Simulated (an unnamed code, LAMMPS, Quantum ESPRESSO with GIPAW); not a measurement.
# What 27Al NMR sees in a model aluminate glass

The model is an aluminate glass of 28 atoms, Al8Ba4O16, relaxed by DFT.

```xyz
28
Lattice="7.4526 -0.0515 0.1229 -0.0515 7.3620 -0.0190 0.1229 -0.0190 7.4677" Properties=species:S:1:pos:R:3 pbc="T T T"
Al    4.1114    4.8792    6.1530
Al    2.8503    2.5539    7.0193
Al    0.5588    0.3093    6.1034
Al    1.5924    5.4753    1.0059
Al    5.1892    1.7068    5.0018
Al    6.0001    5.9797    7.6923
Al    3.9198    0.1225    1.0765
Al    2.7460    6.8219    3.9022
Ba    6.8276    2.5551    1.3288
Ba    6.1597    6.2963    3.5483
Ba    0.5677    3.9274    4.9054
Ba    3.6981    3.4983    2.7689
O     6.1149    2.6336    3.8194
O     1.3490    1.8440    6.4979
O     3.3636    1.7586    0.9271
O     5.6595    0.1031    1.4087
O     2.6492    6.5847    2.0593
O     5.5459    4.7293    1.4606
O     2.5685    4.3209    7.2907
O     1.1289    6.9467    4.5945
O     3.9991    0.7403    4.0678
O     5.9564    4.9856    6.1340
O     3.4691    5.3400    4.5488
O     4.1225    6.4152    7.1298
O     0.3817    6.4284   -0.0126
O     4.1100    2.9231    5.8275
O     6.3315    0.7327    5.9482
O     1.0290    4.3959    2.2778
```

Atoms are numbered through the whole cell, in this order.

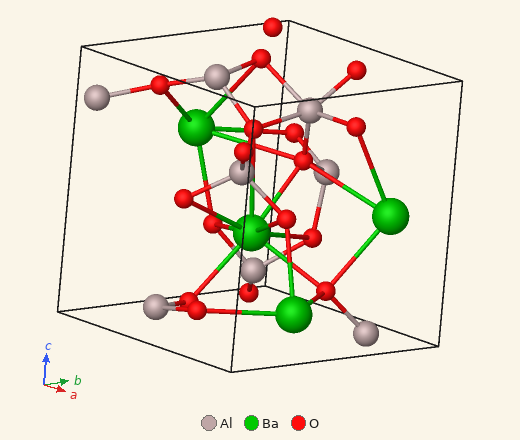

The relaxed model (aluminium light grey, barium green, oxygen red). Bonds to atoms that aren't drawn are left out. Some periodic images of atoms are drawn too.

| atom | surroundings | further | mean bond (Å) | bridge angle (°) |
| --- | --- | --- | --- | --- |
| Al1 | Al[5] | next 6 Al (an anion bridges three) (a shared edge) | 1.887 | 113 |
| Al2 | Al[4] | next 5 Al (an anion bridges three) (a shared edge) | 1.761 | 136 |
| Al3 | Al[4] | next 5 Al (an anion bridges three) | 1.793 | 141 |
| Al4 | Al[4] | next 6 Al (an anion bridges three) | 1.829 | - |
| Al5 | Al[4] | next 4 Al (an anion bridges three) | 1.790 | 150 |
| Al6 | Al[5] | next 4 Al (an anion bridges three) (a shared edge) | 1.910 | 92 |
| Al7 | Al[4] | next 5 Al (an anion bridges three) (a shared edge) | 1.768 | 111 |
| Al8 | Al[4] | next 5 Al (an anion bridges three) | 1.789 | 140 |

Q: Estimate the NMR parameters of these atoms (PBE; GIPAW shieldings, PAW field gradients).

To turn shieldings into shifts, lines fitted to measured solids are used. 27Al: δ = (560.1 − σ) / 0.902, zero at aqueous Al3+, fitted to 7 measured sites in Al2O3, Al2PO4(OH)3, Al2SiO5, AlOOH, AlPO4 and Na2Al2B2O7, with a scatter of 4.0 ppm (standard error over the points kept). Those crystals were relaxed in atoms and cell by the unnamed code on the PAW set used for this model (soft_1). The σ that goes into the line is σ_iso plus the shape term of a spherical sample, 8.5 ppm here. Of the shifts, some of 27Al (fitted from 12.6 to 70.3 ppm) lie beyond the fitted range, where the error can exceed the scatter.

σ_iso holds no macroscopic shape term. C_Q is for 27Al.

| atom | σ_iso (ppm) | span (ppm) | δ_iso (ppm) | C_Q (MHz) | η_Q |
| --- | --- | --- | --- | --- | --- |
| Al1 | 512.1 | 73.1 | 43.7 | 4.99 | 0.75 |
| Al2 | 473.2 | 51.7 | 86.8 | 9.52 | 0.02 |
| Al3 | 484.8 | 18.2 | 74.0 | -3.70 | 0.96 |
| Al4 | 486.6 | 48.0 | 72.0 | -7.67 | 0.65 |
| Al5 | 481.1 | 29.7 | 78.1 | 5.29 | 0.31 |
| Al6 | 511.4 | 55.6 | 44.6 | -8.85 | 0.65 |
| Al7 | 479.6 | 41.3 | 79.8 | 9.26 | 0.62 |
| Al8 | 486.0 | 50.5 | 72.6 | 7.37 | 0.96 |

Higher coordination shields Al: the mean shift drops by 33 ppm for each further neighbour. Over the 6 sites of class Al[4], δ_iso falls with the mean bond length, by 1.9 ppm for each 0.01 Å (correlation -0.82; few points, so a rough guide). A cell this small, quenched at 20 K/ps, samples local units but gives no reliable shares of them. Strain and the lack of motion tend to raise the couplings of tetrahedral and modifier sites above measured ones. Non-bridging oxygen on aluminium is rare in real glasses unless modifiers are in large excess, and a fast quench makes more of it. In tests on four oxide crystals this set-up gave field gradients 4 to 9 % above those of a second PAW code at oxygen, and 6 % below at Al in corundum. Spin-orbit coupling is missing, which matters for the heavy atoms and their light neighbours. The k mesh (2×2×2, shifted) is coarse and was not converged for this cell. The reference line of 27Al has a scatter of 4.0 ppm.

Wall times in the study that this comes from, which may hold more runs than are used here (PBE, BaAl2O4, 28 atoms, k-mesh 2×2×2), on shared hosts:

| program | run | cutoff | hardware | wall time |
| --- | --- | --- | --- | --- |
| unnamed code | SCF and fields at the nuclei | 420 eV | 8 threads of Arm Neoverse V1 | 6.2 s |

Each time is that of one step. Some steps read the files of earlier runs, which need not all be listed here.

[Logs are printed without paths, hosts, clocks, repeated set-up lines and the standing remarks that a program may print on its own settings, such as how far it seeks lower states.]

[Hosts, paths, dates, database ids (printed as entryN), source tags and the programs' standing remarks are cut or masked in the printed files.]

[Where a shifted k mesh is named, it is that of the shielding runs; field gradients and relaxations by the unnamed code can have run on the unshifted mesh.]

[This study's Quantum ESPRESSO runs used a patched development version (8.0dev).]
